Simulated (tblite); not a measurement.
# Run report: C5H9BF2, geometry relaxation

System: C5H9BF2.
Method: GFN2-xTB geometry optimisation, gas phase (tblite 0.8.0).

It belongs to a series of runs on one base structure; here: H on C replaced by cPr.

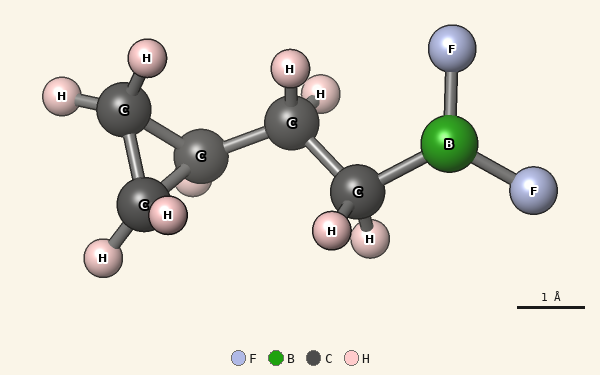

*The input geometry (ball-and-stick view, seen at a tilt).*

Bond lengths as drawn: B–C 1.59 Å, B–F 1.43 to 1.46 Å, C–C 1.49 to 1.51 Å and C–H 1.09 to 1.14 Å.

Input file:
```
{"job": {"kind": "relax", "xc": "GFN2-xTB", "basis": "xTB"}, "charge": 0, "multiplicity": 1}
F      2.597200     1.904400     0.113800
B      2.719200     0.541100     0.542600
F      4.055000    -0.047100     0.493900
C      1.422700    -0.381600     0.481300
C      0.312400     0.409400    -0.135400
C     -0.993900    -0.309600    -0.283400
C     -1.745700    -0.850000     0.879100
C     -2.216700     0.414200     0.238900
H      1.118300    -0.762300     1.486100
H      1.676000    -1.251600    -0.149700
H      0.679000     0.627500    -1.187800
H      0.211800     1.375900     0.365300
H     -1.100300    -0.895800    -1.222400
H     -1.352200    -0.701800     1.914100
H     -2.274000    -1.811700     0.654200
H     -3.175200     0.369100    -0.289700
H     -1.940600     1.381700     0.738800
```

The first line tells a small driver script what to run in tblite; the rest is the geometry in Å.

Run on 1 CPU thread, shared host.

Launch command:
```bash
OMP_NUM_THREADS=1 python <driver script> task.json out
```

What the program printed:
```
step      E/eV     max force
  0    -708.29693    3.653
  1    -708.85337    2.338
  2    -709.04790    2.498
  3    -709.12789    0.787
  4    -709.17177    0.424
  5    -709.19781    0.577
  6    -709.21565    0.486
  7    -709.23434    0.342
  8    -709.24935    0.382
  9    -709.26202    0.291
 10    -709.27151    0.235
 11    -709.27920    0.189
 12    -709.28525    0.196
 13    -709.29043    0.172
 14    -709.29493    0.158
 15    -709.29862    0.125
 16    -709.30178    0.114
 17    -709.30475    0.133
 18    -709.30756    0.140
 19    -709.31039    0.168
 20    -709.31373    0.165
 21    -709.31805    0.178
 22    -709.32316    0.200
 23    -709.32798    0.145
 24    -709.33202    0.167
 25    -709.33618    0.167
 26    -709.34115    0.201
 27    -709.34633    0.213
 28    -709.35106    0.193
 29    -709.35523    0.157
 30    -709.35879    0.127
 31    -709.36139    0.150
 32    -709.36283    0.097
 33    -709.36365    0.060
 34    -709.36438    0.069
 35    -709.36515    0.090
 36    -709.36588    0.090
 37    -709.36653    0.059
 38    -709.36712    0.067
 39    -709.36769    0.061
 40    -709.36823    0.068
 41    -709.36880    0.088
 42    -709.36959    0.113
 43    -709.37073    0.110
 44    -709.37216    0.112
 45    -709.37350    0.088
 46    -709.37450    0.080
 47    -709.37524    0.063
 48    -709.37584    0.066
 49    -709.37644    0.069
 50    -709.37704    0.066
 51    -709.37767    0.073
 52    -709.37845    0.077
 53    -709.37951    0.098
 54    -709.38084    0.103
 55    -709.38219    0.118
 56    -709.38338    0.100
 57    -709.38452    0.082
 58    -709.38573    0.086
 59    -709.38669    0.090
 60    -709.38736    0.060
 61    -709.38779    0.040
 62    -709.38811    0.031
 63    -709.38831    0.040
 64    -709.38853    0.033
 65    -709.38866    0.028
 66    -709.38881    0.033
 67    -709.38900    0.033
 68    -709.38920    0.031
 69    -709.38933    0.025
 70    -709.38940    0.022
 71    -709.38945    0.022
 72    -709.38953    0.023
 73    -709.38961    0.019
 74    -709.38966    0.011
 75    -709.38968    0.009
```

Trajectory as extended XYZ (Å, eV, eV/Å), 13 of the 76 frames kept, from step=0 to step=75:
```
17
Properties=species:S:1:pos:R:3:forces:R:3 step=0 energy=-708.29693
F     2.5972    1.9044    0.1138    0.8440  -3.0770   1.2930
B     2.7192    0.5411    0.5426    2.1580   0.8110  -1.8050
F     4.0550   -0.0471    0.4939   -3.1370   1.8450   0.3160
C     1.4227   -0.3816    0.4813    1.1670  -0.4050   1.2620
C     0.3124    0.4094   -0.1354    0.1660   0.6540  -2.0320
C    -0.9939   -0.3096   -0.2834   -0.5770  -0.0180  -0.6850
C    -1.7457   -0.8500    0.8791    0.0260  -0.5740   1.1960
C    -2.2167    0.4142    0.2389   -0.0630   0.3900  -0.2780
H     1.1183   -0.7623    1.4861    0.2210   0.0850  -0.6700
H     1.6760   -1.2516   -0.1497   -0.1480   0.1470   0.3980
H     0.6790    0.6275   -1.1878   -0.5040   0.1540   0.9310
H     0.2118    1.3759    0.3653   -0.1690  -0.2190   0.0290
H    -1.1003   -0.8958   -1.2224    0.1170   0.4920   0.7190
H    -1.3522   -0.7018    1.9141   -0.2460  -0.6330  -1.0310
H    -2.2740   -1.8117    0.6542    0.3480   1.1350   0.6800
H    -3.1752    0.3691   -0.2897    0.5810   0.3490   0.1310
H    -1.9406    1.3817    0.7388   -0.7860  -1.1370  -0.4540
17
Properties=species:S:1:pos:R:3:forces:R:3 step=6 energy=-709.21565
F     2.6888    1.8001    0.1871    0.0010   0.0650   0.0820
B     2.7329    0.5072    0.4490    0.4180   0.2430   0.0470
F     3.9690    0.0582    0.5232    0.0760  -0.1490   0.1170
C     1.4476   -0.3807    0.4822    0.0810  -0.0890  -0.0980
C     0.3240    0.4160   -0.1795   -0.1310   0.0940  -0.2080
C    -0.9970   -0.2962   -0.2932   -0.1760  -0.0620  -0.0630
C    -1.7323   -0.8392    0.8929    0.0050  -0.0990   0.1100
C    -2.2202    0.4003    0.2205   -0.0290   0.0770  -0.0070
H     1.1440   -0.7476    1.4619    0.0350   0.1130   0.0540
H     1.6700   -1.2642   -0.1103   -0.0950  -0.3160  -0.0790
H     0.6591    0.6682   -1.1887   -0.0620   0.1270   0.0010
H     0.1940    1.3528    0.3608   -0.0160   0.0270   0.0750
H    -1.1031   -0.8785   -1.1978   -0.0080  -0.0420  -0.0730
H    -1.3332   -0.7553    1.8897    0.1590   0.0120   0.0080
H    -2.2784   -1.7533    0.7227   -0.0920  -0.0380   0.1050
H    -3.1570    0.3962   -0.3093    0.0000  -0.0790  -0.1600
H    -2.0154    1.3281    0.7283   -0.1640   0.1180   0.0890
17
Properties=species:S:1:pos:R:3:forces:R:3 step=12 energy=-709.28525
F     2.7336    1.8110    0.2392    0.0860  -0.1330   0.0810
B     2.7808    0.5048    0.4370    0.0450  -0.0620  -0.0580
F     4.0067    0.0361    0.5770   -0.0850   0.0180   0.0430
C     1.4747   -0.3846    0.4284   -0.1900   0.0060  -0.0490
C     0.3169    0.4166   -0.2012   -0.0270   0.0490  -0.0460
C    -1.0161   -0.2982   -0.3024    0.0620  -0.0320   0.0670
C    -1.7369   -0.8378    0.9017    0.0900  -0.0240  -0.0310
C    -2.2394    0.3978    0.2255    0.0720  -0.0180  -0.1050
H     1.1813   -0.6836    1.4385    0.0790   0.0640   0.0260
H     1.6283   -1.3271   -0.1060    0.0300   0.1210  -0.0470
H     0.6233    0.7262   -1.2050   -0.0680  -0.0320   0.0300
H     0.1848    1.3330    0.3768    0.0240  -0.0300   0.0650
H    -1.1223   -0.8831   -1.2110   -0.0590   0.0800   0.0580
H    -1.2746   -0.7552    1.8737   -0.0160   0.1080  -0.0100
H    -2.3064   -1.7477    0.7823    0.0380  -0.0110  -0.0120
H    -3.1474    0.3664   -0.3537   -0.0910  -0.0990   0.0360
H    -2.0944    1.3375    0.7387    0.0120  -0.0050  -0.0480
17
Properties=species:S:1:pos:R:3:forces:R:3 step=19 energy=-709.31039
F     2.7854    1.7934    0.2875    0.0560  -0.0170  -0.0110
B     2.7970    0.4811    0.4233    0.0050   0.0070   0.0570
F     4.0041   -0.0124    0.6216   -0.0520  -0.0450  -0.0190
C     1.4692   -0.3750    0.3976   -0.0230   0.0530  -0.0460
C     0.3028    0.4339   -0.2060    0.0390  -0.0260   0.0060
C    -1.0200   -0.2967   -0.3071    0.0390   0.0080   0.0410
C    -1.7200   -0.8318    0.9075    0.0000   0.0320  -0.0180
C    -2.2519    0.3825    0.2113   -0.0190  -0.0160   0.0140
H     1.2208   -0.6381    1.4333   -0.0260  -0.0870  -0.1410
H     1.6091   -1.3166   -0.1407   -0.0460   0.0650   0.0670
H     0.5819    0.7524   -1.2142    0.0260   0.0710   0.0880
H     0.1823    1.3293    0.4096   -0.0410  -0.0270  -0.0960
H    -1.1422   -0.8726   -1.2177    0.0740  -0.0200   0.0550
H    -1.2589   -0.7011    1.8751   -0.0080  -0.0170  -0.0350
H    -2.2777   -1.7511    0.8022    0.0730  -0.0040   0.0680
H    -3.1695    0.3019   -0.3489   -0.0390   0.0020   0.0030
H    -2.1193    1.3333    0.7050   -0.0580   0.0200  -0.0320
17
Properties=species:S:1:pos:R:3:forces:R:3 step=25 energy=-709.33618
F     2.9000    1.7713    0.3394   -0.0160   0.0050  -0.0280
B     2.8138    0.4600    0.4341   -0.0610  -0.0710  -0.0160
F     3.9712   -0.1266    0.6681    0.0450  -0.0260  -0.0080
C     1.4555   -0.3419    0.3535    0.0520  -0.0290   0.0540
C     0.2819    0.4743   -0.2135    0.0680   0.0590   0.0630
C    -1.0214   -0.2866   -0.3080    0.0140   0.0450  -0.0350
C    -1.6900   -0.8088    0.9258   -0.0400   0.0280   0.0310
C    -2.2842    0.3550    0.1875   -0.0220  -0.0480   0.0910
H     1.2305   -0.6552    1.3773   -0.1580   0.0160   0.0510
H     1.5724   -1.2809   -0.1899    0.0300   0.0530  -0.1400
H     0.5566    0.8389   -1.2033   -0.0080   0.0030  -0.0820
H     0.1432    1.3494    0.4186   -0.0110   0.0850   0.0920
H    -1.1064   -0.8901   -1.2010    0.0120  -0.1200  -0.0130
H    -1.2381   -0.6282    1.8889    0.0580   0.0580  -0.0220
H    -2.1828   -1.7676    0.8664   -0.0550   0.0290  -0.0050
H    -3.2189    0.2140   -0.3383    0.1400  -0.0260  -0.0560
H    -2.1902    1.3352    0.6340   -0.0470  -0.0600   0.0230
17
Properties=species:S:1:pos:R:3:forces:R:3 step=31 energy=-709.36139
F     2.9938    1.7262    0.3664   -0.0310  -0.0220  -0.0200
B     2.8243    0.4219    0.4544    0.0220   0.0290   0.0310
F     3.9434   -0.2367    0.6953   -0.0130   0.0130  -0.0130
C     1.4360   -0.3126    0.3319   -0.0300   0.0150  -0.0180
C     0.2711    0.5328   -0.2065   -0.0830  -0.0020  -0.0410
C    -1.0108   -0.2719   -0.3040   -0.0020  -0.0360   0.0470
C    -1.6566   -0.7840    0.9495    0.0100   0.0030   0.0310
C    -2.3060    0.3189    0.1765    0.0600   0.0440  -0.1300
H     1.1620   -0.6808    1.3260    0.0130  -0.0530  -0.0260
H     1.5497   -1.2044   -0.2887   -0.0060  -0.0280   0.0070
H     0.5321    0.9179   -1.1949   -0.0150   0.0130   0.0210
H     0.1117    1.3909    0.4496    0.0430  -0.0340   0.0070
H    -1.0557   -0.9376   -1.1605    0.0150   0.1090   0.0230
H    -1.1985   -0.5365    1.8934   -0.0100   0.0050   0.0630
H    -2.1123   -1.7622    0.9276    0.0040   0.0060   0.0310
H    -3.2173    0.1133   -0.3636    0.0210  -0.0490  -0.0390
H    -2.2739    1.3169    0.5872    0.0030  -0.0130   0.0270
17
Properties=species:S:1:pos:R:3:forces:R:3 step=38 energy=-709.36712
F     3.0008    1.7164    0.3644   -0.0180  -0.0220   0.0030
B     2.8211    0.4143    0.4606    0.0300   0.0030  -0.0240
F     3.9330   -0.2567    0.6994    0.0120   0.0330   0.0100
C     1.4318   -0.3116    0.3211   -0.0130  -0.0130  -0.0120
C     0.2702    0.5461   -0.2023   -0.0360  -0.0160   0.0030
C    -1.0018   -0.2681   -0.2927   -0.0250   0.0050   0.0040
C    -1.6517   -0.7721    0.9633    0.0420  -0.0210  -0.0200
C    -2.3051    0.3122    0.1645   -0.0060   0.0000  -0.0050
H     1.1486   -0.7076    1.3019    0.0250  -0.0090  -0.0050
H     1.5438   -1.1936   -0.3144    0.0110  -0.0060  -0.0280
H     0.5163    0.9422   -1.1910    0.0180  -0.0010   0.0650
H     0.1176    1.3941    0.4674    0.0270  -0.0120   0.0000
H    -1.0377   -0.9244   -1.1550    0.0090  -0.0080   0.0440
H    -1.2044   -0.5063    1.9096   -0.0240   0.0170  -0.0080
H    -2.0951   -1.7562    0.9566    0.0040   0.0040   0.0040
H    -3.1996    0.0734   -0.3890   -0.0240   0.0250  -0.0050
H    -2.2948    1.3099    0.5752   -0.0320   0.0210  -0.0270
17
Properties=species:S:1:pos:R:3:forces:R:3 step=44 energy=-709.37216
F     2.9886    1.7050    0.3593    0.0070   0.0110  -0.0130
B     2.8226    0.4012    0.4501   -0.0180  -0.0060   0.0250
F     3.9366   -0.2568    0.7126    0.0020   0.0170  -0.0120
C     1.4339   -0.3270    0.2980    0.0540  -0.0010   0.0120
C     0.2694    0.5527   -0.1826    0.1100   0.0130   0.0140
C    -0.9991   -0.2591   -0.2776    0.0480  -0.0070   0.0080
C    -1.6528   -0.7563    0.9771   -0.0450   0.0530  -0.0030
C    -2.3153    0.3053    0.1499   -0.0570  -0.0120   0.0210
H     1.1601   -0.7521    1.2688    0.0270  -0.0340  -0.0050
H     1.5434   -1.1880   -0.3682   -0.0230   0.0340   0.0010
H     0.5135    0.9745   -1.1579   -0.0070   0.0130  -0.0630
H     0.1414    1.3893    0.5056   -0.0410  -0.0390   0.0570
H    -1.0121   -0.9264   -1.1295   -0.0150  -0.0660  -0.0140
H    -1.2293   -0.4541    1.9231    0.0090  -0.0050  -0.0020
H    -2.0722   -1.7513    0.9909   -0.0190   0.0410  -0.0210
H    -3.1925    0.0441   -0.4186   -0.0690  -0.0300  -0.0280
H    -2.3432    1.3110    0.5387    0.0350   0.0190   0.0240
17
Properties=species:S:1:pos:R:3:forces:R:3 step=50 energy=-709.37704
F     2.9581    1.7082    0.3398    0.0270   0.0300  -0.0020
B     2.8240    0.4019    0.4452   -0.0130   0.0010  -0.0070
F     3.9534   -0.2255    0.7112    0.0170  -0.0110   0.0030
C     1.4471   -0.3456    0.2909   -0.0110  -0.0010  -0.0150
C     0.2813    0.5470   -0.1655   -0.0340  -0.0210   0.0260
C    -0.9950   -0.2562   -0.2665   -0.0130  -0.0270  -0.0140
C    -1.6674   -0.7386    0.9825   -0.0400   0.0080   0.0260
C    -2.3242    0.3098    0.1359    0.0320   0.0080  -0.0070
H     1.1859   -0.8029    1.2509   -0.0050   0.0100  -0.0160
H     1.5481   -1.1858   -0.4009    0.0310   0.0050  -0.0170
H     0.5200    0.9860   -1.1376   -0.0190   0.0080   0.0500
H     0.1564    1.3623    0.5485   -0.0220   0.0020  -0.0080
H    -1.0014   -0.9427   -1.1042    0.0020  -0.0190  -0.0300
H    -1.2574   -0.4285    1.9315    0.0040   0.0060   0.0110
H    -2.0822   -1.7345    0.9965   -0.0320  -0.0010   0.0030
H    -3.1977    0.0394   -0.4407    0.0590   0.0140   0.0270
H    -2.3560    1.3179    0.5221    0.0160  -0.0130  -0.0310
17
Properties=species:S:1:pos:R:3:forces:R:3 step=56 energy=-709.38338
F     2.9640    1.7127    0.3225   -0.0310  -0.0040  -0.0070
B     2.8331    0.4057    0.4352    0.0230   0.0170   0.0030
F     3.9683   -0.2057    0.7173   -0.0240  -0.0400  -0.0020
C     1.4650   -0.3588    0.2637    0.0040   0.0230   0.0020
C     0.2769    0.5344   -0.1273   -0.0150   0.0150  -0.0220
C    -0.9901   -0.2779   -0.2485   -0.0020   0.0110   0.0300
C    -1.6932   -0.7099    1.0039    0.0360  -0.0480  -0.0140
C    -2.3204    0.3121    0.1093   -0.0160  -0.0100  -0.0210
H     1.2221   -0.8801    1.1944    0.0100   0.0200   0.0220
H     1.5729   -1.1553   -0.4777    0.0340   0.0220  -0.0280
H     0.4947    1.0316   -1.0744   -0.0040   0.0010  -0.0250
H     0.1410    1.3127    0.6253    0.0200  -0.0200   0.0190
H    -0.9799   -0.9849   -1.0721    0.0140   0.0300   0.0550
H    -1.2962   -0.3688    1.9480    0.0050  -0.0510   0.0080
H    -2.1220   -1.6987    1.0320   -0.0280  -0.0230   0.0740
H    -3.1787    0.0101   -0.4678   -0.0650   0.0430  -0.0630
H    -2.3646    1.3327    0.4557    0.0400   0.0150  -0.0310
17
Properties=species:S:1:pos:R:3:forces:R:3 step=62 energy=-709.38811
F     2.9495    1.7233    0.3035    0.0160  -0.0150   0.0110
B     2.8369    0.4159    0.4284    0.0020   0.0020  -0.0040
F     3.9760   -0.1876    0.7132   -0.0270   0.0130  -0.0020
C     1.4790   -0.3649    0.2519   -0.0020   0.0020  -0.0010
C     0.2748    0.5210   -0.1053    0.0130   0.0060  -0.0020
C    -0.9894   -0.2949   -0.2333    0.0070  -0.0230   0.0200
C    -1.7158   -0.7043    1.0131   -0.0170   0.0090  -0.0020
C    -2.3179    0.3151    0.0932    0.0000  -0.0060   0.0110
H     1.2512   -0.9157    1.1701    0.0160   0.0070  -0.0220
H     1.6042   -1.1332   -0.5176   -0.0160   0.0150   0.0140
H     0.4797    1.0463   -1.0409   -0.0210  -0.0080  -0.0060
H     0.1393    1.2747    0.6720    0.0210   0.0050   0.0000
H    -0.9677   -1.0088   -1.0480    0.0080  -0.0200   0.0060
H    -1.3218   -0.3620    1.9589   -0.0220  -0.0050  -0.0140
H    -2.1684   -1.6831    1.0612    0.0170   0.0040  -0.0090
H    -3.1748    0.0256   -0.4954   -0.0030   0.0140  -0.0110
H    -2.3418    1.3450    0.4145    0.0080   0.0000   0.0110
17
Properties=species:S:1:pos:R:3:forces:R:3 step=69 energy=-709.38933
F     2.9539    1.7284    0.3013   -0.0030  -0.0010   0.0000
B     2.8400    0.4211    0.4209   -0.0040  -0.0130   0.0030
F     3.9758   -0.1813    0.7170    0.0180  -0.0070   0.0020
C     1.4869   -0.3660    0.2378    0.0060   0.0020  -0.0090
C     0.2739    0.5162   -0.0915    0.0040   0.0000  -0.0030
C    -0.9865   -0.3055   -0.2186   -0.0030   0.0130  -0.0080
C    -1.7316   -0.6978    1.0203   -0.0130   0.0040   0.0100
C    -2.3169    0.3145    0.0821   -0.0060  -0.0020   0.0100
H     1.2739   -0.9372    1.1465    0.0030   0.0090  -0.0020
H     1.6079   -1.1189   -0.5466    0.0080   0.0060  -0.0050
H     0.4587    1.0546   -1.0234    0.0120   0.0040  -0.0110
H     0.1488    1.2586    0.6982   -0.0160   0.0050  -0.0060
H    -0.9550   -1.0308   -1.0230    0.0040  -0.0030   0.0010
H    -1.3502   -0.3452    1.9663   -0.0130  -0.0020   0.0210
H    -2.1825   -1.6766    1.0720   -0.0080  -0.0060  -0.0050
H    -3.1694    0.0309   -0.5162    0.0130  -0.0050   0.0010
H    -2.3347    1.3470    0.3965    0.0010  -0.0050   0.0010
17
Properties=species:S:1:pos:R:3:forces:R:3 step=75 energy=-709.38968
F     2.9574    1.7269    0.3032    0.0040   0.0060   0.0010
B     2.8425    0.4195    0.4205    0.0030   0.0030   0.0000
F     3.9775   -0.1843    0.7178    0.0040  -0.0040  -0.0020
C     1.4884   -0.3639    0.2339    0.0020  -0.0010   0.0030
C     0.2740    0.5180   -0.0922    0.0020  -0.0010   0.0030
C    -0.9857   -0.3057   -0.2144    0.0010   0.0020  -0.0010
C    -1.7349   -0.6974    1.0235    0.0010   0.0000  -0.0020
C    -2.3172    0.3135    0.0824    0.0010   0.0010  -0.0040
H     1.2764   -0.9367    1.1416   -0.0030  -0.0030   0.0000
H     1.6092   -1.1142   -0.5531    0.0020   0.0030   0.0010
H     0.4575    1.0557   -1.0254   -0.0040  -0.0050   0.0020
H     0.1463    1.2612    0.6964    0.0080   0.0040  -0.0020
H    -0.9513   -1.0347   -1.0156   -0.0070   0.0010   0.0000
H    -1.3621   -0.3446    1.9733   -0.0030  -0.0050   0.0000
H    -2.1844   -1.6774    1.0708   -0.0040   0.0020   0.0020
H    -3.1666    0.0302   -0.5199   -0.0010  -0.0040   0.0030
H    -2.3340    1.3458    0.3968   -0.0080   0.0000  -0.0030
```

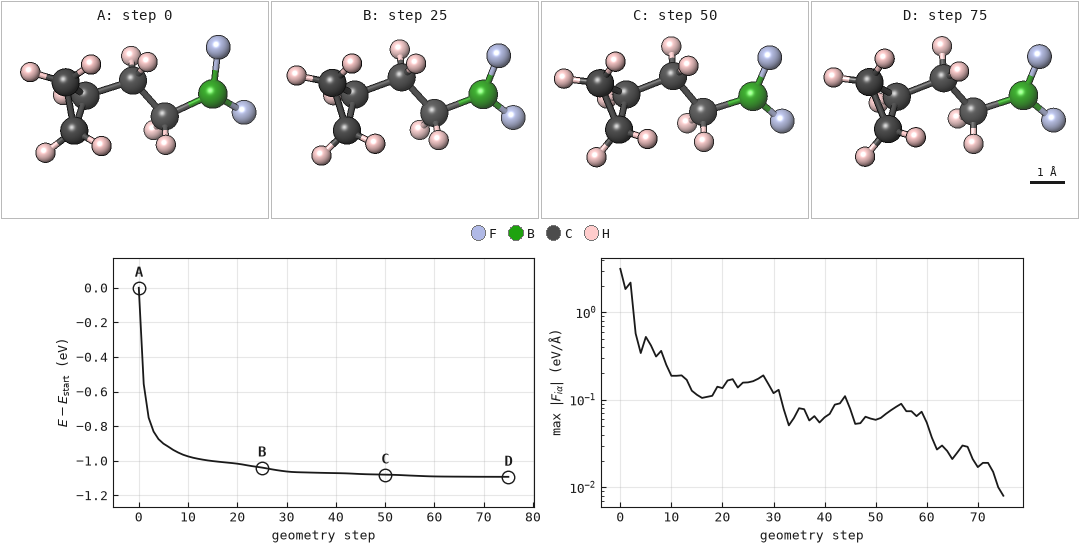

*Frames of the relaxation (ball-and-stick view, seen at a tilt) above the curves, on which the letters mark them (steps are counted from 0).*

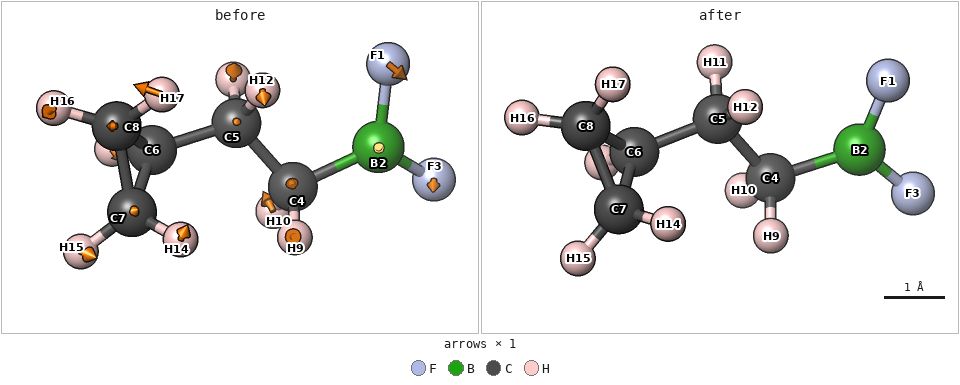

*Before (left) and after (right) the relaxation, at one scale (ball-and-stick view, seen at a tilt). The orange arrows give the displacements, at true length.*

The largest moves after the best rigid fit, 0.52 Å, are those of H11 and H17. By element the largest moves are H 0.52 Å, F 0.45 Å, C 0.26 Å, B 0.21 Å. Distances before and after: B2–F3 1.460 → 1.320 Å, F1–B2 1.434 → 1.318 Å, C5–H11 1.136 → 1.093 Å, C4–C5 1.496 → 1.536 Å. Among the angles that change: B2–C4–C5 108.3° → 114.8°, C6–C8–H17 111.5° → 117.8°, F1–B2–C4 118.0° → 123.9°. The energy falls by 1.093 eV in 75 geometry steps. Largest force component: 3.1 eV/Å at the start, 0.008 eV/Å at the end. (Atoms are counted from 1 in the order of the input.)

Results in brief:

| quantity | value |
| --- | --- |
| outcome | converged |
| total energy | −709.3897 eV |
| peak memory | 0.18 GiB |

Timing: the GFN2-xTB geometry optimisation behind this (17 atoms in its input) took 0.33 s of wall time on one thread of Arm Neoverse V2. The machine was shared with other jobs, which can slow a run.
